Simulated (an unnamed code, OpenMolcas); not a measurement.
# BNH4 (BH2(NH2)): methods side by side

The species is BNH4 (6 atoms), meant as a singlet with charge 0. SMILES: `[H]B([H])N`. Geometry: relaxed at GFN2-xTB.

```xyz
6

B     0.3419    0.5951    0.0037
H     1.3301    0.6743    0.6274
H    -0.0786    1.4968   -0.6141
N    -0.3454   -0.5987   -0.0039
H    -1.1993   -0.7506   -0.5151
H    -0.0488   -1.4170    0.5020
```

Each level gives the vertical ionisation energy (to the doublet cation) (eV). The values are calculated.

| level | kind | program | value (eV) | less FCI/STO-3G | CPU time (all runs) |
| --- | --- | --- | --- | --- | --- |
| HF/STO-3G | Hartree–Fock | unnamed code | 8.23 | -0.74 | 0.14 s |
| HF/STO-3G, open shells restricted | Hartree–Fock | OpenMolcas | 8.31 | -0.66 | – |
| SVWN5/STO-3G | LDA | unnamed code | 10.12 | +1.15 | 2 s |
| revPBE/STO-3G | GGA | unnamed code | 10.12 | +1.15 | 3.4 s |
| r2SCAN0/STO-3G | hybrid meta-GGA | unnamed code | 9.92 | +0.95 | 5.6 s |
| wB97X/STO-3G | range-separated hybrid | unnamed code | 10.04 | +1.07 | 12 s |
| MP2/STO-3G | perturbation theory | unnamed code | 8.87 | -0.10 | 0.16 s |
| CCSD(T)/STO-3G, open shells restricted | coupled cluster or CI | OpenMolcas | 8.97 | 0.00 | – |
| CCSD(T)/STO-3G | coupled cluster or CI | unnamed code | 8.97 | 0.00 | 0.28 s |
| FCI/STO-3G | exact in the basis | unnamed code | 8.97 | 0.00 | 9.4 s |

FCI/STO-3G is exact within its basis and frozen core, so for wave-function methods in that basis the difference is their error; functionals converge differently with the basis, so for them it is only a difference. The values span 8.23 to 10.12 eV. All rows use very small basis sets, so even the best lies far from the true value. CPU times are rough (shared hosts): they show what a rung costs within a factor of a few.

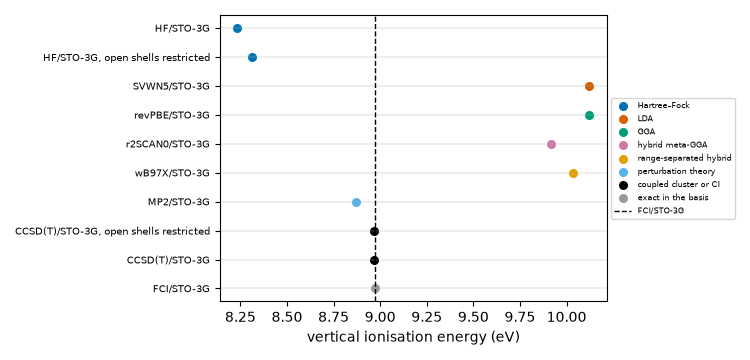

The values of the table, level by level.

Hardware for the timed runs behind this: one thread of Arm Neoverse V1. The machines were shared, and the unnamed code was a development build.
